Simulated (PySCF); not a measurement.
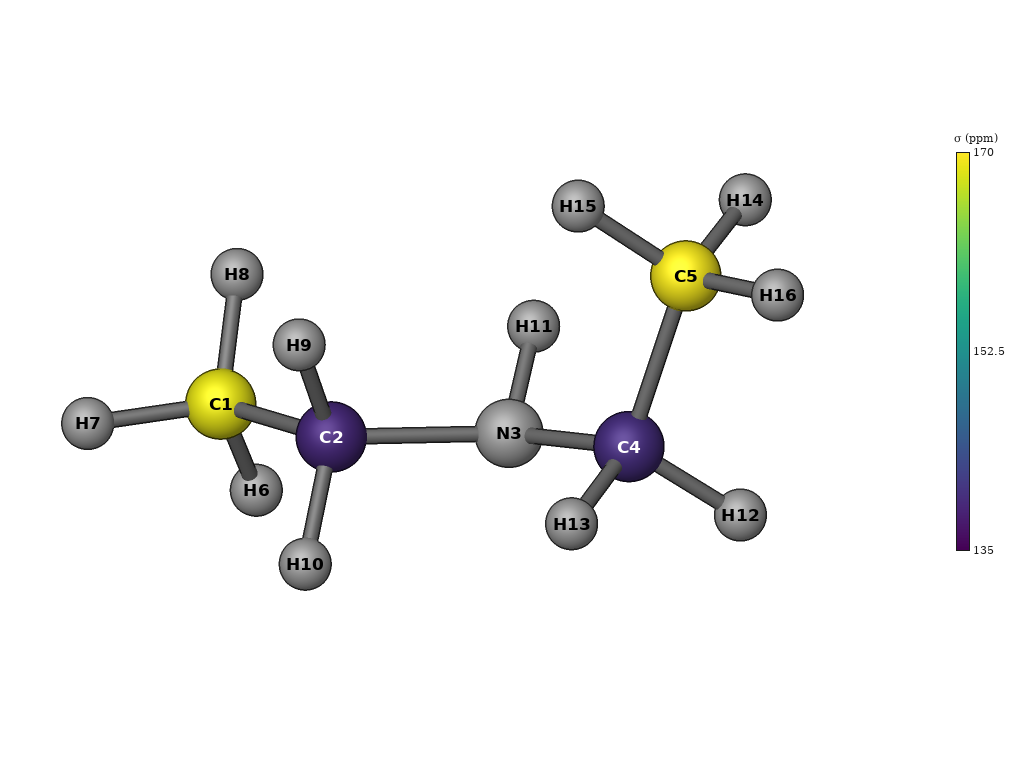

Atoms are coloured by their isotropic NMR shieldings (C only, the others grey). Geometry: an image of a reaction path computed with GFN2-xTB, not a minimum. Level of theory: GIAO PBE0/pcSseg-1 NMR shielding, non-relativistic, gas phase (PySCF 2.14.0).

List the isotropic NMR shieldings of the C atoms.

```tsv
atom	σ (ppm)
C1	168.7
C2	139.2
C4	139.7
C5	169.4
```

Time and hardware: the PBE0/pcSseg-1 NMR shielding run behind this (16 atoms in its input) took 27 s on one thread (processor not recorded).
